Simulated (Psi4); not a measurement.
Run report: CH4Si, field calculation

- system: CH4Si
- method: FNO-QCISD(T)/3-21G, RHF, in an applied electric field (Psi4 1.11)

The geometry comes from this level: PBE0-D4/def2-TZVP.

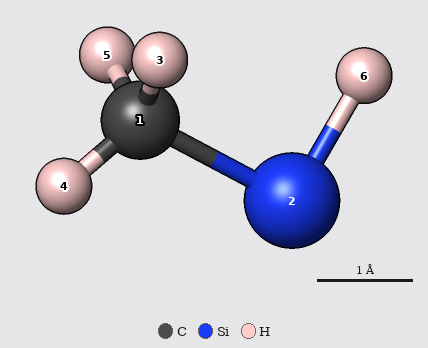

The structure (ball-and-stick view, seen at a tilt; atoms are numbered from 1 in the order of the input). Bond lengths as drawn: C–H 1.09 to 1.10 Å, C–Si 1.89 Å and H–Si 1.53 Å.

### Input (input.inp)
```
memory 1.6 GB

molecule m {
  0 1
  C     -0.17668939    -0.69163976    -0.69976558
  Si     1.73344577     0.39646454     2.12083963
  H     -2.18622415    -0.77497668    -0.19313001
  H      0.40629112    -2.52391821    -1.44186103
  H     -0.04535343     0.72187538    -2.21249135
  H      0.26871905     2.87238371     2.42640834
  units bohr
  symmetry c1
  no_reorient
  no_com
}

set basis 3-21G
set freeze_core true
set perturb_h true
set perturb_with dipole
set perturb_dipole [0.0, 0.002, 0.0]

e_tot = energy('fno-qcisd(t)')
```

Hardware: 1 thread of INTEL XEON PLATINUM @ 2.30GHz (Emerald Rapids), 24 GiB of memory available, shared host.

Launch command:
```bash
psi4 -n 1 input.inp input.out
```

### Log
```
Psi4 1.11 release

   => Loading Basis Set <=

    Name: 3-21G
    Role: ORBITAL
    Keyword: BASIS

         ---------------------------------------------------------
                                   SCF
                              RHF Reference
                        1 Threads,   1525 MiB Core
         ---------------------------------------------------------

  ==> Geometry <==

    Molecular point group: c1
    Full point group: C1

    Geometry (in Bohr), charge = 0, multiplicity = 1:

       Center              X                  Y                   Z               Mass
    ------------   -----------------  -----------------  -----------------  -----------------
         C           -0.176689390000    -0.691639760000    -0.699765580000    12.000000000000
         SI           1.733445770000     0.396464540000     2.120839630000    27.976926534650
         H           -2.186224150000    -0.774976680000    -0.193130010000     1.007825032230
         H            0.406291120000    -2.523918210000    -1.441861030000     1.007825032230
         H           -0.045353430000     0.721875380000    -2.212491350000     1.007825032230
         H            0.268719050000     2.872383710000     2.426408340000     1.007825032230

  Running in c1 symmetry.

  Rotational constants: A =      2.37795  B =      0.25042  C =      0.23633 [cm^-1]
  Rotational constants: A =  71289.02121  B =   7507.39891  C =   7085.08951 [MHz]
  Nuclear repulsion =   48.607085789384364

  Charge       = 0
  Multiplicity = 1
  Electrons    = 24
  Nalpha       = 12
  Nbeta        = 12

  ==> Algorithm <==

  SCF Algorithm Type is PK.
  DIIS enabled.
  MOM disabled.
  Fractional occupation disabled.
  Guess Type is SAD.
  Energy threshold   = 1.00e-08
  Density threshold  = 1.00e-08
  Integral threshold = 1.00e-12

  ==> Primary Basis <==

  Basis Set: 3-21G
    Blend: 3-21G
    Number of shells: 20
    Number of basis functions: 30
    Number of Cartesian functions: 30
    Spherical Harmonics?: false
    Max angular momentum: 1

  ==> Integral Setup <==

  Using in-core PK algorithm.
   Calculation information:
      Number of atoms:                   6
      Number of AO shells:              20
      Number of primitives:             36
      Number of atomic orbitals:        30
      Number of basis functions:        30

      Integral cutoff                 1.00e-12
      Number of threads:                 1

  Performing in-core PK
  Using 216690 doubles for integral storage.
  We computed 21818 shell quartets total.
  Whereas there are 22155 unique shell quartets.

  ==> DiskJK: Disk-Based J/K Matrices <==

    J tasked:                  Yes
    K tasked:                  Yes
    wK tasked:                  No
    Memory [MiB]:             1144
    Schwarz Cutoff:          1E-12

  Perturbing V by 0.002000 mu(y).
  Minimum eigenvalue in the overlap matrix is 3.7601264551E-02.
  Reciprocal condition number of the overlap matrix is 8.9049357031E-03.
    Using symmetric orthogonalization.

  ==> Pre-Iterations <==

  SCF Guess: Superposition of Atomic Densities via on-the-fly atomic UHF (no occupation information).

   -------------------------
    Irrep   Nso     Nmo
   -------------------------
     A         30      30
   -------------------------
    Total      30      30
   -------------------------

  ==> Iterations <==

                        Total Energy        Delta E     RMS |[F,P]|

   @RHF iter SAD:  -326.58019953124699   -3.26580e+02   0.00000e+00
   @RHF iter   1:  -327.28933926963430   -7.09140e-01   7.83391e-03 DIIS/ADIIS
   @RHF iter   2:  -327.31926680091749   -2.99275e-02   3.09776e-03 DIIS/ADIIS
   @RHF iter   3:  -327.32393831778808   -4.67152e-03   5.56710e-04 DIIS/ADIIS
   @RHF iter   4:  -327.32429366682999   -3.55349e-04   1.04929e-04 DIIS/ADIIS
   @RHF iter   5:  -327.32430785915597   -1.41923e-05   1.92845e-05 DIIS
   @RHF iter   6:  -327.32430842775568   -5.68600e-07   3.42222e-06 DIIS
   @RHF iter   7:  -327.32430844706965   -1.93140e-08   6.72256e-07 DIIS
   @RHF iter   8:  -327.32430844823489   -1.16523e-09   2.28834e-07 DIIS
   @RHF iter   9:  -327.32430844849398   -2.59092e-10   8.35592e-08 DIIS
   @RHF iter  10:  -327.32430844853576   -4.17799e-11   1.69636e-08 DIIS
   @RHF iter  11:  -327.32430844853667   -9.09495e-13   2.21942e-09 DIIS
  Energy and wave function converged.

  ==> Post-Iterations <==

    Orbital Energies [Eh]
    ---------------------

    Doubly Occupied:

       1A    -68.302521     2A    -11.153214     3A     -6.107225
       4A     -4.199954     5A     -4.198920     6A     -4.197437
       7A     -0.952394     8A     -0.645112     9A     -0.561715
      10A     -0.554609    11A     -0.437166    12A     -0.314920

    Virtual:

      13A      0.025793    14A      0.174192    15A      0.255611
      16A      0.318761    17A      0.325451    18A      0.335465
      19A      0.473592    20A      0.527172    21A      0.537831
      22A      0.588514    23A      0.962974    24A      0.969906
      25A      1.077061    26A      1.314997    27A      1.324340
      28A      1.355738    29A      1.387467    30A      1.962992

    Final Occupation by Irrep:
              A
    DOCC [    12 ]
    NA   [    12 ]
    NB   [    12 ]

  @RHF Final Energy:  -327.32430844853667

   => Energetics <=

    Nuclear Repulsion Energy =             48.6070857893843637
    One-Electron Energy =                -548.6124124154774790
    Two-Electron Energy =                 172.6810181775564388
    Total Energy =                       -327.3243084485366694

Computation Completed

Properties will be evaluated at   0.000000,   0.000000,   0.000000 [a0]

Properties computed using the SCF density matrix

 Multipole Moments:

 ------------------------------------------------------------------------------------
     Multipole            Electronic (a.u.)      Nuclear  (a.u.)        Total (a.u.)
 ------------------------------------------------------------------------------------

 L = 1.  Multiply by 2.5417464519 to convert [e a0] to [Debye]
 Dipole X            :        -21.9818092           21.6515370           -0.3302722
 Dipole Y            :         -1.7789093            1.6960292           -0.0828801
 Dipole Z            :        -24.4327265           24.0720873           -0.3606392
 Magnitude           :                                                    0.4959934

 ------------------------------------------------------------------------------------

	total time  =          0 seconds =       0.00 minutes
 MINTS: Wrapper to libmints.

   Calculation information:
      Number of threads:                 1
      Number of atoms:                   6
      Number of AO shells:              20
      Number of SO shells:              20
      Number of primitives:             36
      Number of atomic orbitals:        30
      Number of basis functions:        30

      Number of irreps:                  1
      Integral cutoff                 1.00e-12
      Number of functions per irrep: [  30 ]

 OEINTS: Overlap, kinetic, potential, dipole, and quadrupole integrals
         stored in file 35.

      Computing two-electron integrals...done
      Computed 103199 non-zero two-electron integrals.
        Stored in file 33.

        *******************************************************
        *                                                     *
        *               Frozen Natural Orbitals               *
        *                                                     *
        *******************************************************

        ==> Transform (OV|OV) integrals <==

	Presorting SO-basis two-electron integrals.
	Sorting File: SO Ints (nn|nn) nbuckets = 1
	Constructing frozen core operators
	Starting first half-transformation.
	Sorting half-transformed integrals.
	First half integral transformation complete.
	Starting second half-transformation.
	Two-electron integral transformation complete.

        ==> Build MP2 amplitudes, OPDM, and NOs <==

        OS MP2 correlation energy:            -0.112270218865
        SS MP2 correlation energy:            -0.022343909738
        MP2 correlation energy:               -0.134614128603
      * MP2 total energy:                   -327.458922577140

        Cutoff for significant NO occupancy: 1.000e-06

        No. virtuals per irrep (original):  [  18 ]
        No. virtuals per irrep (truncated): [  18 ]

        Retaining 18 of 18 virtual orbitals.

	total time  =          0 seconds =       0.00 minutes

        ==> Transform all two-electron integrals <==

	Presorting SO-basis two-electron integrals.
	Sorting File: SO Ints (nn|nn) nbuckets = 1
	Constructing frozen core operators
	Starting first half-transformation.
	Sorting half-transformed integrals.
	First half integral transformation complete.
	Starting second half-transformation.
	Two-electron integral transformation complete.

	total time  =          0 seconds =       0.00 minutes

        **********************************************************
        *                                                        *
        *                   CCSD Integral Sort                   *
        *                                                        *
        **********************************************************

        CC integral sort will use                      1.34 mb

        Number of (ab|cd) temporary files:                2
        Number of (ab|ci) temporary files:                3
        Starting temporary file number:                 270

        Initial sort........done.

        Sort (IJ|KL)........done.
        Sort (IJ|KA) 1/2....done.
        Sort (IJ|KA) 2/2....done.
        Sort (IA|JB)........done.
        Sort (IJ|AB)........done.
        Sort (IA|BC) 1/3....done.
        Sort (IA|BC) 2/3....done.
        Sort (IA|BC) 3/3....done.
        Sort (AB|CD) 1/2....done.
        Sort (AB|CD) 2/2....done.

	total time  =          1 seconds =       0.02 minutes

        *****************************************************
        *                                                   *
        *                       QCISD                       *
        *                                                   *
        *****************************************************

  ==> Input parameters <==

        Freeze core orbitals?                 yes
        Use frozen natural orbitals?          yes
        r_convergence:                  1.000e-07
        e_convergence:                  1.000e-06
        Number of DIIS vectors:                 8
        Number of frozen core orbitals:         6
        Number of active occupied orbitals:     6
        Number of active virtual orbitals:     18
        Number of frozen virtual orbitals:      0

  ==> Memory <==

        available memory =                           1525.88 mb
        minimum memory requirements for QCISD =         0.28 mb
        (T) algorithm:                                  0.22 mb (low-memory)
        memory requirements for QCISD(T) =              0.22 mb

  ==> Define tiling <==

        v(ab,cd) diagrams will be evaluated in   1 blocks.
        v(ab,ci) diagrams will be evaluated in   1 blocks over ov2.
        v(ab,ci) diagrams will be evaluated in   1 blocks over ov.

  Allocate cpu memory (     0.54 mb).....done.
  Initialize cpu memory..................done.

  ==> MP4(SDQ) <==

        1st-order doubles amplitudes...............done.
        MP2 energy.................................done.
        MP3 energy.................................done.
        2nd-order singles and doubles amplitudes...done.
        MP4(SD)....................................done.
        MP4(Q).....................................done.

  Begin singles and doubles quadratic ci iterations

   Iter  DIIS          Energy       d(Energy)          |d(T)|     time
      0   0 1   -0.1605720658   -0.1605720658    0.0247810050        0
      1   1 1   -0.1626707998   -0.0020987340    0.0125810488        0
      2   2 1   -0.1646105346   -0.0019397348    0.0069707000        0
      3   3 1   -0.1644368584    0.0001736762    0.0014385340        0
      4   4 1   -0.1644361470    0.0000007114    0.0003901313        0
      5   5 1   -0.1644431906   -0.0000070436    0.0001515893        0
      6   6 1   -0.1644399020    0.0000032886    0.0000348146        0
      7   7 1   -0.1644400752   -0.0000001731    0.0000114010        0
      8   8 1   -0.1644402842   -0.0000002091    0.0000028085        0
      9   8 2   -0.1644402505    0.0000000338    0.0000006247        0
     10   8 3   -0.1644402400    0.0000000105    0.0000002461        0
     11   8 4   -0.1644402434   -0.0000000035    0.0000001372        0
     12   8 5   -0.1644402504   -0.0000000070    0.0000000757        0

  QCISD iterations converged!

        T1 diagnostic:                         0.009932850419
        D1 diagnostic:                         0.022319768250

        OS MP2 FNO correction:                 0.000000000000
        SS MP2 FNO correction:                -0.000000000000
        MP2 FNO correction:                   -0.000000000000

        OS MP2 correlation energy:            -0.112270218865
        SS MP2 correlation energy:            -0.022343909738
        MP2 correlation energy:               -0.134614128603
      * MP2 total energy:                   -327.458922577140

        OS MP2.5 correlation energy:          -0.122679864915
        SS MP2.5 correlation energy:          -0.021933205443
        MP2.5 correlation energy:             -0.144613070358
      * MP2.5 total energy:                 -327.468921518894

        OS MP3 correlation energy:            -0.133089510965
        SS MP3 correlation energy:            -0.021522501147
        MP3 correlation energy:               -0.154612012112
      * MP3 total energy:                   -327.478920460649

        OS MP4(SDQ) correlation energy:       -0.140132669964
        SS MP4(SDQ) correlation energy:       -0.020132347579
        MP4(SDQ) correlation energy:          -0.161304370882
      * MP4(SDQ) total energy:              -327.485612819419

        OS QCISD correlation energy:          -0.143844358174
        SS QCISD correlation energy:          -0.020595892235
        QCISD correlation energy:             -0.164440250409
      * QCISD total energy:                 -327.488748698945

  Total time for QCISD iterations:       0.03 s (user)
                                         0.05 s (system)
                                            0 s (total)

  Time per iteration:                    0.00 s (user)
                                         0.00 s (system)
                                         0.00 s (total)

	total time  =          0 seconds =       0.00 minutes

        ==> Resort (ov|vv) integrals for low-memory (T) computation <==

        *******************************************************
        *                                                     *
        *                     QCISD(T)                        *
        *                                                     *
        *******************************************************

        Using low-memory algorithm.

        num_threads:                      1
        available memory:        1525.88 mb
        memory requirements:        0.22 mb

        Number of abc combinations: 1140

        Computing (T) correction...

        % complete  total time
              10.0         0 s
              20.0         0 s
              30.0         0 s
              40.0         0 s
              50.0         0 s
              60.0         0 s
              70.0         0 s
              80.0         0 s
              90.0         0 s

        (T) energy                             -0.003154637041

        QCISD(T) correlation energy            -0.167594887450
      * QCISD(T) total energy                -327.491903335987

	total time  =          0 seconds =       0.00 minutes

    Psi4 run time: 0:00:01.04
```

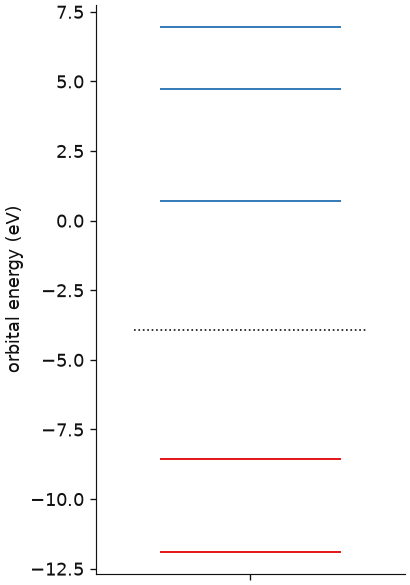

Orbital energies near the frontier (SCF reference); the dotted line parts filled from empty levels, and levels within 0.02 eV of each other stand side by side. Highest filled −8.57 eV, lowest empty 0.70 eV, 9.27 eV apart.

### Summary

- outcome: converged
- total energy: −327.491903 hartree
- SCF energy: −327.324308 hartree
- MP2 energy: −327.458923 hartree
- correlation energy: −0.167595 hartree
- basis functions: 30
- T1 diagnostic: 0.010
- HOMO of the SCF reference: −8.57 eV
- LUMO of the SCF reference: 0.70 eV
- wall time: 1.8 s
- peak memory: 0.19 GiB
